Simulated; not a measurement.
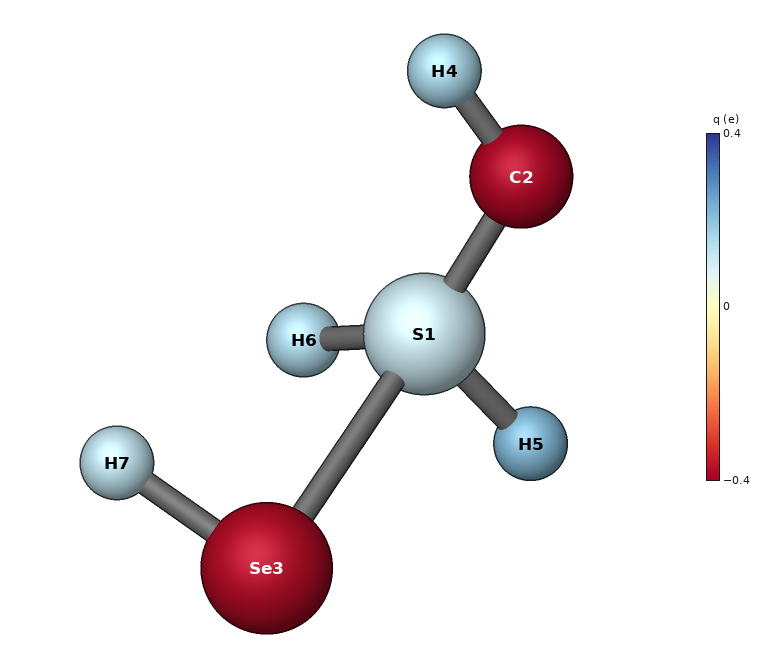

Atoms are coloured by their Mulliken charges. The computed structure is the end point of a PBE0-D4/def2-TZVP optimisation. No frequency run is at hand to confirm it as a minimum. Level of theory: RKS PBE0-D4/def2-TZVP.

List the Mulliken charges.

| atom | value (e) |
| --- | --- |
| S1 | 0.11 |
| C2 | −0.38 |
| Se3 | −0.38 |
| H4 | 0.16 |
| H5 | 0.21 |
| H6 | 0.15 |
| H7 | 0.13 |

Mulliken values depend strongly on the basis set and can even reverse the polarity of a bond.

A run of the PBE0-D4/def2-TZVP calculation behind this (7 atoms in its input) took 47 s of wall time on 2 threads of Intel Xeon Platinum 8259CL. The host was shared with other jobs. The program was a development build.
